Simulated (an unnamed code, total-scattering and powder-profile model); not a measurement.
# BaTi3Ni: G(r) from the structure

Space group I4mm (no. 107), a = 4.2577 Å, c = 11.9014 Å.

```
site  atom    x    y       z
  2a    Ba  1/2  1/2  0.4962
  2a    Ni  1/2  1/2  0.1205
  2a    Ti    0    0  0.3895
  4b    Ti  1/2    0  0.2384
```

A made-up structure: cell and coordinates come from a PBE relaxation of a made-up starting structure.

Simulated PDF in the usual small-box form: Gaussian pair peaks weighted by bi bj/⟨b⟩² (atomic numbers for X-rays), the baseline −4πρ₀r, resolution damping and a Fourier cut at Qmax. Settings: X-ray weights (bi = Z), Uiso Ba 0.0102, Ni 0.0141, Ti 0.0148 Å², Qmax 22 Å⁻¹, Qdamp 0.045 Å⁻¹, Qbroad 0.02 Å⁻¹, δ₂ 2.5 Å², r up to 15.0 Å.

Q: Where are the maxima of G(r), and which pairs make the first ones?

| maximum (Å) | G (Å⁻²) | heaviest pairs near it |
| --- | --- | --- |
| 2.63 | 0.2 | Ni–Ti 2.550 to 2.749 Å, 5 per Ni on average |
| 3.34 | 2.6 | Ba–Ni 3.354 Å, 4 per Ba on average; Ba–Ti 3.268 Å, 4 per Ba on average |
| 4.28 | 1.3 | Ba–Ba 4.258 Å, 4 per Ba on average; Ti–Ti 4.258 Å, 4 per Ti on average; Ni–Ti 4.395 Å, 4 per Ni on average |

Weights bi bj/⟨b⟩² an atom pair: Ba–Ba 3.48, Ba–Ni 1.74, Ba–Ti 1.37, Ni–Ni 0.87, Ni–Ti 0.68, Ti–Ti 0.54.

Further pairs under 3.3 Å, not among the heaviest above: Ti–Ti 2.786 Å, 2.7 per Ti; Ti–Ti 3.011 Å, 2.7 per Ti.

Maxima of clear prominence from the shortest distance on, r in Å (G in Å⁻²): 2.63 (0.2), 3.34 (2.6), 4.28 (1.3), 5.01 (0.0), 5.62 (0.7), 6.11 (0.1), 6.73 (4.0), 7.54 (-0.9), 9.03 (5.0), 10.93 (4.2), 11.88 (-0.3), 12.46 (3.7), 13.78 (3.0).

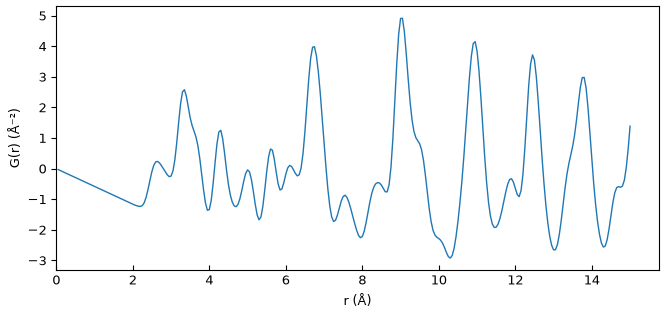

Run time: 5 min on 4 threads of Arm Neoverse V2, shared host (unnamed code, cell relaxation, PBE, spin-polarised, BaTi3Ni, 5 atoms, k-mesh 9×9×9, cutoff 420 eV).

[Logs are printed without paths, hosts, clocks, repeated set-up lines and the standing remarks that a program may print on its own settings, such as how far it seeks lower states.]

[A formula made up here can match a known compound.]
